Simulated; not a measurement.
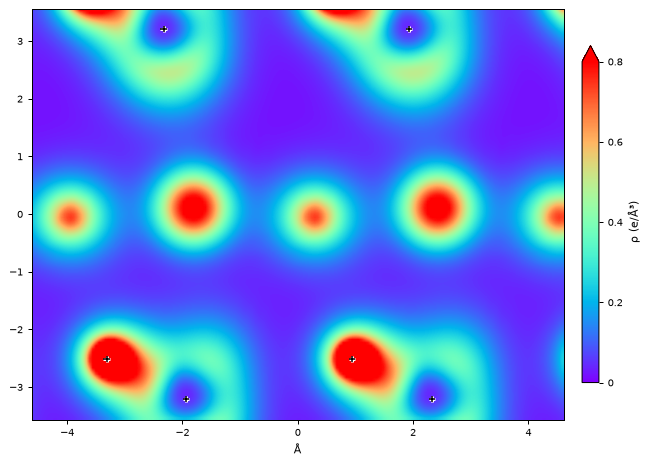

The valence charge density (pseudo) on a plane through atoms (crosses mark nuclei in the plane).

The calculation used DFT, PBEsol, plane waves, PAW.

Candidates:
A. SrSiH6, a = 4.09 Å, b = 4.26 Å, c = 6.17 Å, α = 71.18°, β = 88.27°, γ = 62.63°. Space group P1; a cell that goes back to a database of computed crystals (as listed there, or changed since), not necessarily the ambient phase; started from the AlSiNi6-123 prototype, which need not be the ambient phase; changed on purpose from its base cell (shaken).
B. Ge2P4Pb, a = 3.62 Å, b = 3.79 Å, c = 10.11 Å, α = 80.62°, β = 85.48°, γ = 89.33°. Space group P1; a cell that goes back to a database of computed crystals (as listed there, or changed since), not necessarily the ambient phase; started from the Mn2B4Mo-71 prototype, which need not be the ambient phase; changed on purpose from its base cell (shaken).

> Which system is this?

Candidate A: SrSiH6 on the (101̄) plane of the conventional cell, which holds Si and H. Si–H (1.55 Å): ρ at the midpoint is about 0.65 e/Å³.

Of two timed runs behind this (PBEsol relaxation; inputs of 7 to 8 atoms), the shorter took 2.6 min of wall time and the longer 12 min, on 4 threads of Arm Neoverse V2. The hosts were shared with other jobs. The program was a development build.
